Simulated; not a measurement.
**Single-point calculation of NiSi$_{3}$**

NiSi$_{3}$ (Fm-3m, 4 atoms in the cell), set up with DFT, PBE, plane waves, PAW.

The structure was made by swapping elements on the sites of another compound; it need not be a known phase.

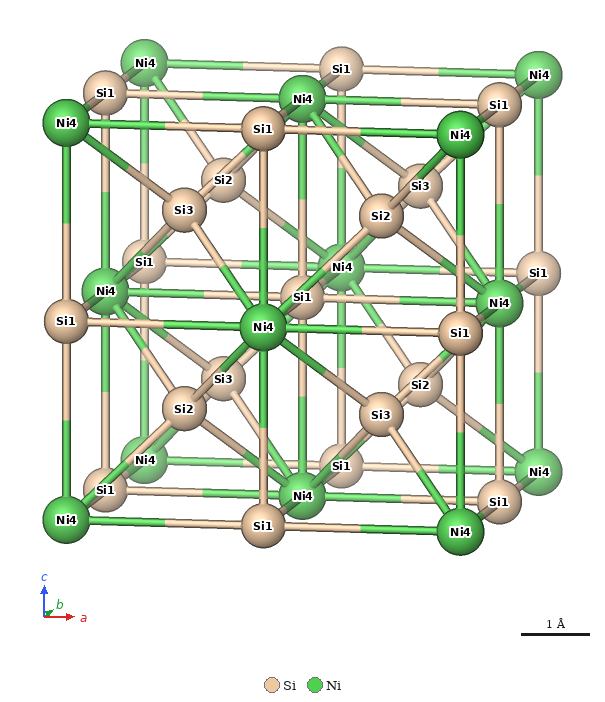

The structure as given in the input (ball-and-stick view of the cell 4 times as large as that of the calculation, set on its symmetry axes, seen slightly off an axis; atoms are numbered from 1 in the order of the input).

The input
```yaml
crystal:
  lattice:
    - [0.0, 2.9869744399, 2.9869744399]
    - [2.9869744399, 0.0, 2.9869744399]
    - [2.9869744399, 2.9869744399, 0.0]
  atoms:
    - { symbol: Si, position: [0.5, 0.5, 0.5], spin: 2.0 }
    - { symbol: Si, position: [0.25, 0.25, 0.25] }
    - { symbol: Si, position: [0.75, 0.75, 0.75] }
    - { symbol: Ni, position: [0.0, 0.0, 0.0] }
basis:
  ecutwfc: 420
kpoints:
  mp_grid: { grid: [14, 14, 14] }
hamiltonian:
  xc: pbe
scf:
  occupations: { method: gaussian, width: 0.1 }
  max_iter: 75
output:
  forces: true
  eigenvalues: true
  stress: true
```

Command:
```bash
dft run input.yaml --threads 1 --pin off --max-ram 2560MiB --backend cpu --events-out ev --progress --plain --runs-dir out
```

Output
```
Error: inconsistent input (magnetization.spin_polarized): false but per-atom `spin:`, `per_species`, `initial_magnetization`, `magnetic_field`, or `spin_locking` is set
```

Outcome

- outcome: refused by the program
- space group (tolerance 0.01 Å): Fm-3m (225)
- hardware: 1 thread of Intel Xeon (Granite Rapids), 192 GiB of memory available, shared host

Diagnosis

The input was spoiled on purpose: a moment without spin polarisation (`magnetization` and `crystal.atoms[0].spin`). The program refused the input: “inconsistent input (magnetization.spin_polarized): false but per-atom `spin:`, `per_species`, `initial_magnetization`, `magnetic_field`, or `spin_locking` is set”

Timing: the run behind this (4 atoms in its input) lasted 0.02 s of wall time on one thread of Intel Xeon 6975P-C (Granite Rapids). The machine was shared, so the time is rough. The program was a development build.
